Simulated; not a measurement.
**Single-point calculation, with input and output: RbLaS2**

- system: RbLaS2 (R-3m, 4 atoms in the cell)
- method: DFT PBE+U, scalar-relativistic, plane waves, PAW, Ueff = 4 eV on S p, no spin polarisation

The structure was built on a prototype by a generator; it need not be a known phase. Figures and captions count atoms from 1; the log counts them from 0 in places.

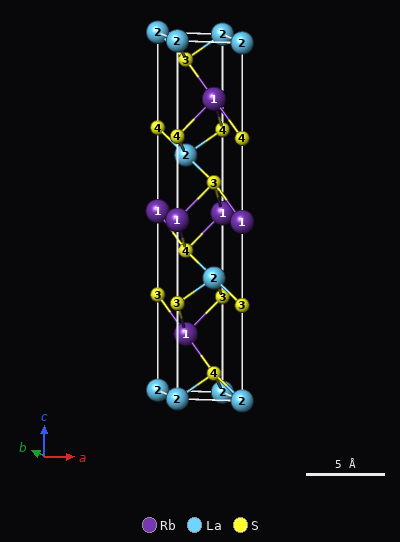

Figure 1. The structure as given in the input (ball-and-stick view of the cell 3 times as large as that of the calculation, set on its symmetry axes, seen slightly off an axis; atoms are numbered from 1 in the order of the input). An atom can appear more than once, as a periodic image. Near neighbours in the periodic cell (some may lie outside the picture): Rb has 6 S at 3.40 Å; La has 6 S at 2.92 Å; S has 3 La at 2.92 Å and 3 Rb at 3.40 Å.

The input:
```yaml
crystal:
  lattice:
    - [2.14078687, 1.23598387, 7.77187325]
    - [-2.14078687, 1.23598387, 7.77187325]
    - [0.0, -2.47196775, 7.77187325]
  atoms:
    - { symbol: Rb, position: [0.5, 0.5, 0.5] }
    - { symbol: La, position: [0.0, 0.0, 0.0] }
    - { symbol: S, position: [0.2667, 0.2667, 0.2667] }
    - { symbol: S, position: [0.7333, 0.7333, 0.7333] }
basis:
  ecutwfc: 420
kpoints:
  mp_grid: { grid: [6, 6, 6] }
hamiltonian:
  xc: pbe
  hubbard: { sites: [{ species: S, l: p, u_eff: 4.0 }] }
scf:
  occupations: { method: gaussian, width: 0.1 }
output:
  forces: true
  stress: true
  eigenvalues: true
```

Machine: 8 threads of Arm Neoverse V1, 24 GiB of memory available, shared host.

Command:
```bash
dft run input.yaml --threads 8 --pin off --max-ram 14336MiB --backend cpu --events-out ev --progress --plain --runs-dir out
```

The program's output:
```
basis.fft_grid_basis auto: the FFT boxes are laid along the combinations [[1, 0, -1], [0, 1, -1], [0, 0, 1]] of the cell's own vectors, 4.282, 4.282 and 8.156 Å long. The dense box has 30×30×60 points. Along the cell's own vectors, as sized, it would have 60×60×60, 4.00 times as many. Of the 12 symmetry operations that the crystal satisfies within crystal.symmetry.tolerance (time reversal apart; of a slab, those that keep its plane) the dense box along the cell's own vectors carries 12, and the one as laid loses 8 of those. basis.fft_grid_basis: typed keeps the cell's own vectors: state it where this run's energies or levels are differenced outside the engine with another run's, or held beside a run that keeps those vectors.
Rb: projections on atomic orbitals take those of the free atom [Ar 3d10] 4s2 4p6 5s1, of charge +0.00 (hamiltonian.pseudopotentials.projection_atoms); the dataset's partial waves leave at most 2.5e-6 of an orbital's norm unspanned inside its sphere
La: projections on atomic orbitals take those of the free atom [Kr 4d10] 4f0 5s2 5p6 5d1 6s2, of charge +0.00 (hamiltonian.pseudopotentials.projection_atoms); the dataset's partial waves leave at most 1.9e-5 of an orbital's norm unspanned inside its sphere
S: projections on atomic orbitals take those of the free atom [Ne] 3s2 3p4, of charge +0.00 (hamiltonian.pseudopotentials.projection_atoms); the dataset's partial waves leave at most 1.6e-7 of an orbital's norm unspanned inside its sphere
Engine: dft, aarch64-unknown-linux-gnu
Pseudopotentials: kind: paw
Pseudopotential: Rb, paw, valence charge 9, recommended cutoff 420 eV (normal), Rb.paw
Pseudopotential: La, paw, valence charge 11, recommended cutoff 420 eV (normal), La.paw
Pseudopotential: S, paw, valence charge 6, recommended cutoff 420 eV (normal), S.paw
Functional definition: PBE
  parameter kappa = 0.804
  parameter beta = 0.06672455060314922
  exchange = pbe_x(kappa = kappa, mu = beta*pi^2/3)
  correlation = pbe_c(beta = beta)
Crystal: 4 atoms, lattice volume = 123.385 Å³
Basis set: ecut = 420 eV, 2419 PW (Γ), FFT grids on a1−a3, a2−a3, a3, exchange–correlation on 60×60×120 points (8 copies of the dense FFT grid, shifted against one another)
Bands: 20, of which v1, the nominal top of the filled ones, is band 16 counted from 1 (15 counted from 0)
Symmetry: 12 space group operations
Space group: R-3m (ITA 166), of the structure as read, at distance tolerance 5.0e-5 Å
k-points: 32 of 216
Non-local potential: Rb, projectors of the file, l = 0: 3, l = 1: 2, l = 2: 2
Non-local potential: La, projectors of the file, l = 0: 3, l = 1: 2, l = 2: 2, l = 3: 3
Non-local potential: S, projectors of the file, l = 0: 2, l = 1: 2, l = 2: 2
PAW form: soft (Blöchl's): semilocal exchange-correlation on the pseudo side does not see the compensation charge
PAW one-centre angular grid: Rb, 110 points (default); XC on 64 Gauss nodes
PAW one-centre angular grid: La, 590 points (default); XC on 64 Gauss nodes
PAW one-centre angular grid: S, 110 points (default); XC on 64 Gauss nodes
Initial density: superposition of atomic densities (chi_scale 0.1, normalization cell, long waves of neutral atoms under a Hubbard term (reshape's long-wave potential 0.09 eV rms, cloud 3.25 Å wide))
Initial wavefunctions: pseudopotential atomic-orbital guess
Functional: x = pbe(κ = 0.804, μ = 0.2195149727645171), c = pbe(β = 0.06672455060314922)
iter 1 solved again at ethr=2.59e-3 eV; its pass at ethr=3.10e-3 eV (dr2=8.28e-1 eV) is discarded
SCF iter   1: F=—  HF=-11325.215183 eV  |F-HF|=—  |Δ(HF+E_count)|=         —  Δρ=2.16e-2  dr2=8.32e-1  ethr=2.59e-3  ⟨swp⟩=1.0  Hψ=3563  notcnv=0
preconditioner: auto → Resta (q_TF=auto, 2.179 Å⁻¹)  ε∞=3.9  [insulator: Δε(μ)=3.023 eV  Ē_g=10.478 eV  σ=0.100 eV  W_gap=1.00  n_scr=28 (ndim 8)  ℏωp=17.7 eV  f_vac=0.000  D(μ)=0.00/eV (n_scr^D=0)  ε∞_Penn≈3.9]
SCF iter   2: F=—  HF=-11325.591217 eV  |F-HF|=—  |Δ(HF+E_count)|=   3.76e-1  Δρ=1.30e-2  dr2=3.19e-1  ethr=2.59e-3  ⟨swp⟩=2.4  Hψ=964  notcnv=0
SCF iter   3: F=—  HF=-11325.797769 eV  |F-HF|=—  |Δ(HF+E_count)|=   2.07e-1  Δρ=4.35e-3  dr2=2.74e-2  ethr=9.97e-4  ⟨swp⟩=4.0  Hψ=1332  notcnv=0
SCF iter   4: F=—  HF=-11325.805714 eV  |F-HF|=—  |Δ(HF+E_count)|=   7.94e-3  Δρ=1.66e-3  dr2=4.36e-3  ethr=8.55e-5  ⟨swp⟩=2.0  Hψ=1134  notcnv=0
SCF iter   5: F=—  HF=-11325.812364 eV  |F-HF|=—  |Δ(HF+E_count)|=   6.65e-3  Δρ=2.74e-4  dr2=1.39e-4  ethr=1.36e-5  ⟨swp⟩=2.0  Hψ=1082  notcnv=0
SCF iter   6: F=—  HF=-11325.812772 eV  |F-HF|=—  |Δ(HF+E_count)|=   4.08e-4  Δρ=6.38e-5  dr2=9.76e-6  ethr=4.33e-7  ⟨swp⟩=2.0  Hψ=1063  notcnv=0
SCF iter   7: F=—  HF=-11325.812795 eV  |F-HF|=—  |Δ(HF+E_count)|=   2.33e-5  Δρ=1.80e-5  dr2=5.78e-7  ethr=3.05e-8  ⟨swp⟩=2.0  Hψ=1091  notcnv=0
SCF iter   8: F=-11325.812797 eV  HF=-11325.812797 eV  |F-HF|=2.24e-8  |Δ(HF+E_count)|=   1.88e-6  Δρ=4.76e-6  dr2=4.37e-8  ethr=3.13e-10  ⟨swp⟩=8.2  Hψ=3697  notcnv=0
SCF 1 converged in 8 iterations: F = -11325.812797 eV  dr2 = 4.37e-8
  greatest PAW one-centre occupation: 0.973 electrons in one spin orbital (limit 2), on the La atom at site 1 (counted from 0), in its partial waves of l = 0
```

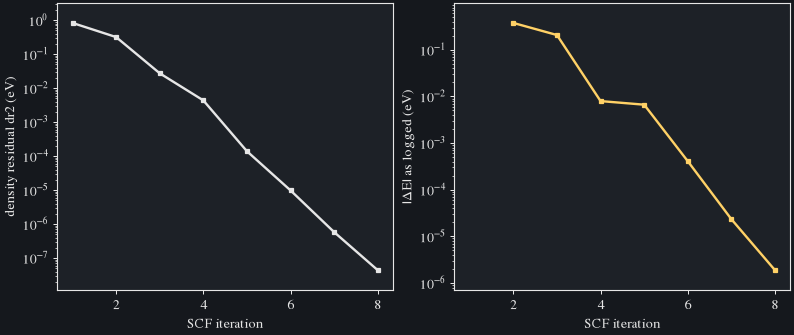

Figure 2. Convergence of the self-consistent field: density residual dr2 and size of the energy change against the SCF iteration. The residual falls at every step.

```
SCF converged after 8 iterations
Free energy (F): -11325.812797 eV
Harris-Foulkes:  -11325.812797 eV  (|F-HF|=2.24e-8)
Internal energy: -11325.812797 eV  (E = F + TS)
E sigma→0 (E₀):  -11325.812797 eV
Fermi energy:    5.905007 eV
--- Per-component energies (eV) ---
  E_band       = -158.759728
  E_kinetic    = 601.707448
  E_local      = -1232.473356  (includes V_loc(G=0)·N_el)
  E_nonlocal   = 325.543526
  E_hartree    = 367.277440
  E_xc         = -467.019710
  E_vxc        = -462.865123  (∫ρ·V_xc dr)
  E_hubbard    = 3.174559  (on-site DFT+U / exact-exchange correction)
  E_vhub       = -13.884519  (the Hubbard potential's part of the band-sum identity)
  E_paw        = -9235.639577  (= ΣΔE_a)
  E_vpaw       = -111.342555  (= ΣTr[D̂ρ^β])
  E_aug_tail   = 0.000002  (compensation charges beyond the density's cutoff)
  E_ewald      = -1688.383129
  E_smearing   = -0.000000  (= −TS)
  E_closure    = -0.000000  (closes the sum)
  Σ components = -11325.812797   (vs F -11325.812797, Δ=0.00e0)
--- Forces (eV/Å), atoms counted from 1 ---
  atom   1  Rb    -0.00000000    -0.00000000     0.00000000
  atom   2  La     0.00000000     0.00000000     0.00000000
  atom   3  S     -0.00000000     0.00000000    -0.09119981
  atom   4  S      0.00000000    -0.00000000     0.09119981
  max |Σ_I F_I| component: 4.63e-18 eV/Å
--- Stress (GPa, compression-positive) ---
        1.971050       0.000000      -0.000000
        0.000000       1.971050       0.000000
       -0.000000       0.000000       0.333882
  P = ⅓ Tr σ = 1.4253 GPa (14.253 kbar)
--- Band table (eV; the first three rows and the last of 32) ---
  k-point 0: bands = ["-26.4114", "-20.2748", "-10.2803", "-9.9130", "-9.9130", "-5.0391", "-4.9078", "-4.2766", "-4.2766", "-3.6575", "2.3434", "3.0675", "3.0675", "3.9496", "4.2082", "4.2082", "8.1349", "8.3102", "8.3102", "8.4743"]
  k-point 1: bands = ["-26.4041", "-20.2686", "-10.2454", "-10.0693", "-9.9417", "-4.9293", "-4.8827", "-4.2990", "-4.2837", "-3.7985", "2.5684", "2.9835", "3.1539", "3.6908", "4.0360", "4.0875", "8.0250", "8.2736", "8.2795", "8.3616"]
  k-point 2: bands = ["-26.3910", "-20.2566", "-10.3591", "-10.1614", "-9.9987", "-5.0488", "-4.6570", "-4.3433", "-4.2070", "-4.0094", "2.6772", "2.9001", "3.2757", "3.3705", "3.9164", "3.9193", "7.9286", "8.1991", "8.2444", "8.3065"]
  k-point 31: bands = ["-26.4057", "-20.2738", "-10.2816", "-9.9130", "-9.9130", "-5.3586", "-4.2847", "-4.2768", "-4.2768", "-3.9792", "2.6631", "3.1181", "3.1181", "3.5169", "4.1220", "4.1220", "8.0898", "8.3040", "8.3040", "8.4743"]
Occupation matrices written to [file]
```

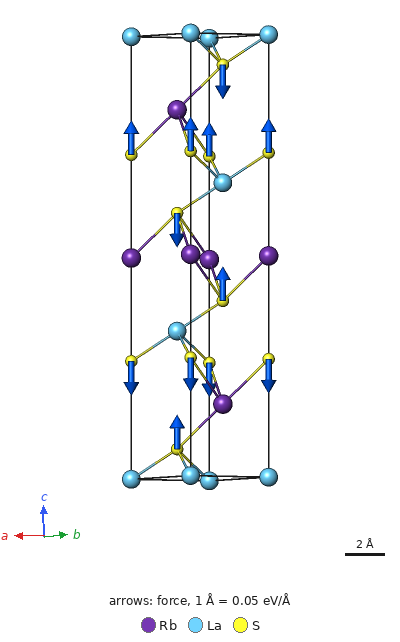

Figure 3. Forces on the atoms as blue arrows (ball-and-stick view of the cell 3 times as large as that of the calculation, set on its symmetry axes, seen at an oblique angle). The largest act on S3, S4 (0.09 eV/Å). Atoms are counted from 1 in the order of the input and aren't labelled in the picture. The geometry is not a stationary point of this energy.

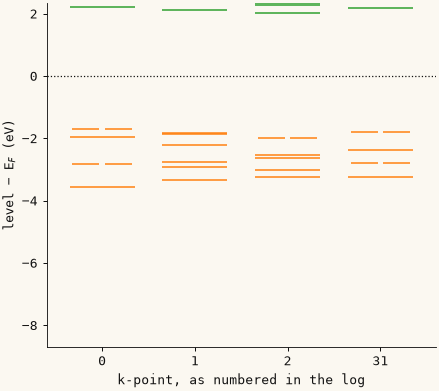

Figure 4. Kohn–Sham levels near the Fermi level (dotted) at the few k-points that the log prints; levels within 0.02 eV of each other stand side by side. Among these points the highest filled and lowest empty levels are 3.72 eV apart; the gap on the full mesh, 3.39 eV, has an edge at a point that isn't printed.

Summary:

- outcome: converged
- space group (tolerance 0.01 Å): R-3m (166)
- electrons treated: 32
- free energy: −11325.8128 eV
- Fermi energy: 5.905 eV
- gap on the k-point mesh: 3.39 eV
- pressure: 1.43 GPa
- largest force (length of the vector): 0.091 eV/Å
- wall time: 1.3 s (CPU time 8.7 s)
- peak memory: 0.65 GiB
